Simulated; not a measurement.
# CH5AsSi: rigid scan of one bond length, by script

The task is a rigid scan of one bond length, for CH5AsSi. SMILES: C1[SiH2][AsH]1.

All numbers are computed with the Python package of the program. Level of theory: MP2/def2-SVP.

## (1) The system

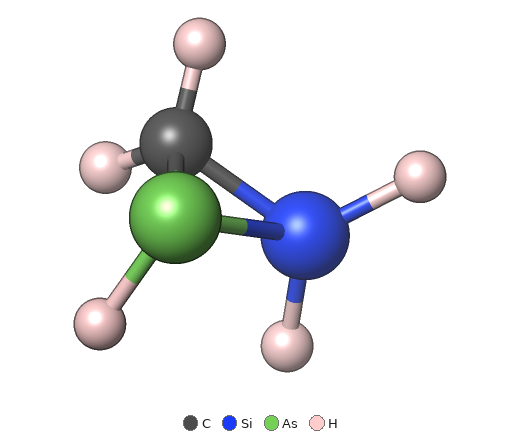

The structure that the script starts from, seen from a chosen angle (carbon dark grey, silicon blue, arsenic green, hydrogen pink).

No structure file is read: the coordinates are typed or built in the script.

## (2) The script

File ch5assi.py:

```python
"""Stretching a bond of CH5AsSi, the rest held rigid."""

import dft as az
import numpy as np


def main() -> None:
    geometry_ang = [
        ("C", [-0.7407, -0.0449, -0.4878]),
        ("Si", [0.7094, 0.7349, 0.2577]),
        ("As", [-0.5704, -1.0864, 1.0882]),
        ("H", [-0.528, -0.5383, -1.449]),
        ("H", [-1.6782, 0.6516, -0.4672]),
        ("H", [0.47, 2.001, 0.9968]),
        ("H", [2.0153, 0.3154, -0.3335]),
        ("H", [0.4147, -2.0903, 0.339]),
    ]
    system = az.Crystal.molecule()
    for symbol, xyz in geometry_ang:
        system = system.atom(symbol, xyz)

    symbols = [site.symbol for site in system.cartesian_sites]
    start = np.array([site.position_ang for site in system.cartesian_sites])
    axis = (start[7] - start[2]) / np.linalg.norm(start[7] - start[2])
    moving = [7]
    lengths, energies = [1.35, 1.47, 1.59, 1.75, 1.99, 2.39, 2.87, 3.51], []
    for length in lengths:
        xyz = start.copy()
        xyz[moving] += (length - np.linalg.norm(start[7] - start[2])) * axis
        point = az.Crystal.molecule()
        for symbol, place in zip(symbols, xyz):
            point = point.atom(symbol, place.tolist())
        base = (
            point.calculation()
            .basis(gaussian="def2-SVP")
            .correlation("mp2")
            .accuracy("medium")
            .scf(lower_state_search="light")
        )
        r = base.run(threads=1).report
        energies.append(r["free_energy_ev"])
        print(f"r = {length:6.3f} A  E = {energies[-1]:.5f} eV  <S^2> = {abs(r['mean_field']['state']['spin_squared']):.3f}")

    print("energy above the lowest point (eV):", [round(e - min(energies), 3) for e in energies])


if __name__ == "__main__":
    main()
```

## (3) The input behind the calls

The engine receives this input (first run):

```yaml
crystal:
  periodic: [false, false, false]
  atoms:
    - { symbol: C, position_ang: [-0.7407, -0.0449, -0.4878] }
    - { symbol: Si, position_ang: [0.7094, 0.7349, 0.2577] }
    - { symbol: As, position_ang: [-0.5704, -1.0864, 1.0882] }
    - { symbol: H, position_ang: [-0.528, -0.5383, -1.449] }
    - { symbol: H, position_ang: [-1.6782, 0.6516, -0.4672] }
    - { symbol: H, position_ang: [0.47, 2.001, 0.9968] }
    - { symbol: H, position_ang: [2.0153, 0.3154, -0.3335] }
    - { symbol: H, position_ang: [0.2641199851897817, -1.9368462624424139, 0.4535209086344692] }
accuracy: medium
basis:
  gaussian:
    orbitals: def2-SVP
correlation:
  method: mp2
scf:
  lower_state_search: light
```

## (4) Running it

Command:

```
python ch5assi.py
```

The program printed:

```text
r =  1.350 A  E = -69768.03117 eV  <S^2> = 0.000
r =  1.470 A  E = -69768.33932 eV  <S^2> = 0.000
r =  1.590 A  E = -69768.30599 eV  <S^2> = 0.000
r =  1.750 A  E = -69767.97569 eV  <S^2> = 0.000
r =  1.990 A  E = -69767.23417 eV  <S^2> = 0.000
r =  2.390 A  E = -69765.97002 eV  <S^2> = 0.000
r =  2.870 A  E = -69764.80437 eV  <S^2> = 0.000
r =  3.510 A  E = -69763.92573 eV  <S^2> = 0.000
energy above the lowest point (eV): [0.308, 0.0, 0.033, 0.364, 1.105, 2.369, 3.535, 4.414]
```

Run time: 17 s. Hardware: 1 thread of Arm Neoverse V1, shared host; peak memory 0.27 GiB.

## (5) What changed from run to run

The engine's inputs for some of the other runs:

Run 2, against run 1:

```diff
@@ -11 +11 @@
-    - { symbol: H, position_ang: [0.2641199851897817, -1.9368462624424139, 0.4535209086344692] }
+    - { symbol: H, position_ang: [0.3382995394288733, -2.0124414857706285, 0.3971049894019776] }
```

Run 4, against run 1:

```diff
@@ -11 +11 @@
-    - { symbol: H, position_ang: [0.2641199851897817, -1.9368462624424139, 0.4535209086344692] }
+    - { symbol: H, position_ang: [0.511385165986754, -2.188830340203129, 0.2654678445261638] }
```

Run 7, against run 1:

```diff
@@ -11 +11 @@
-    - { symbol: H, position_ang: [0.2641199851897817, -1.9368462624424139, 0.4535209086344692] }
+    - { symbol: H, position_ang: [1.2037276722182766, -2.8943857579331316, -0.26108073497709156] }
```

## (6) The engine's runs

The 8 runs, in the order started:

```csv
run,distance (Å),energy from run 2 (eV),iterations in all,CPU time (s)
1,1.35,0.3082,12,1.5
2,1.47,0.0000,12,1.5
3,1.59,0.0333,12,1.4
4,1.75,0.3636,12,1.5
5,1.99,1.1052,12,1.6
6,2.39,2.3693,17,1.7
7,2.87,3.5350,33,3.4
8,3.51,4.4136,30,3.5
```

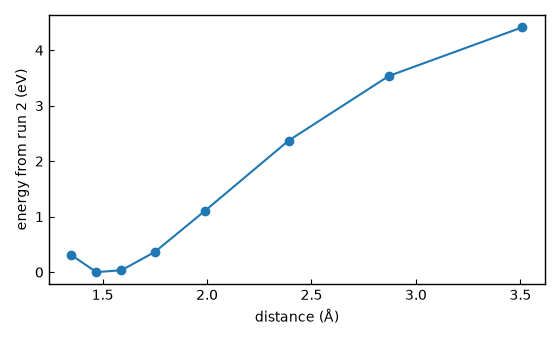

Energy against distance; lines join the points.

## (7) Results

| quantity | value |
| --- | --- |
| runs compared | 8 |
| range of energy | 4.414 eV |
| lowest point, distance (Å) | 1.47 |

In words: The lowest point, at 1.47, lies inside the range. The ends stand 0.308 and 4.41 eV above it. The distance scanned is the script's pair 2, 7. Caveats:
- The rest of the molecule is held rigid at a force-field or estimated start geometry, and the basis set is modest; single-reference methods fail as a bond breaks.
- The orbitals are restricted, so S² is zero by construction.
- Toward dissociation an unrestricted state can lie under the restricted one, by tenths of an eV for polar bonds under a functional and by 1 to 2 eV or more for others.
- S² is that of the Hartree-Fock reference.
